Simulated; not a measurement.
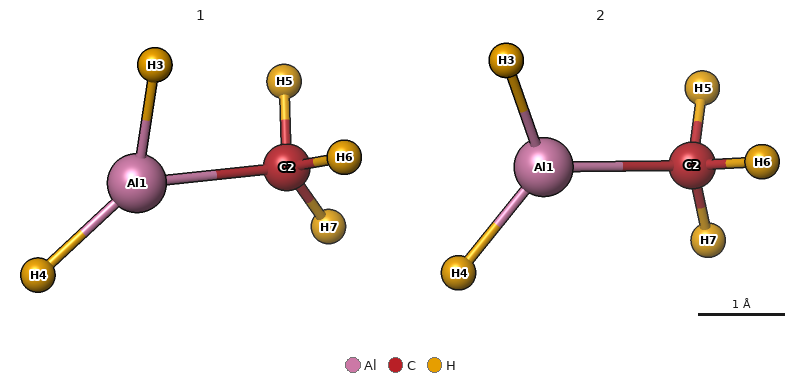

Two geometries of CH₅Al, drawn at one scale. One is the start of a relaxation, the other its converged end. A ball-and-stick model, seen at a tilt.

Level of theory: RKS r2SCAN-D4/def2-SVP. Set-up: no spin polarisation; force threshold 0.03 eV/Å; at most 50 steps.

Which of the two is the end point?

Structure 2 is the relaxed one. The run was meant to prepare an end point of a later path (reaction) calculation, from a guessed geometry; whether the relaxed structure still is that end point isn't judged here. The atom that moves furthest after the best rigid fit is H3 (0.67 Å). Largest moves by element: H 0.67 Å, Al 0.21 Å, C 0.07 Å. Some distances before and after: Al1–H3 1.528 → 1.594 Å, Al1–C2 1.944 → 1.954 Å, Al1–H4 1.582 → 1.593 Å. Bond angles that change, for instance: C2–Al1–H3 87.6° → 119.4°, C2–Al1–H4 138.2° → 121.8°, H3–Al1–H4 134.1° → 118.8°. The energy falls by 50.7 kJ/mol in 5 accepted moves (6 points after the start). The largest force component goes from 1.1 to 0.01 eV/Å. The line search rejected the trial step at point 4 of the run, counted from 0. Cost: 17 s on 1 thread of Arm Neoverse V1, with other jobs on the host, peak memory 0.11 GiB.
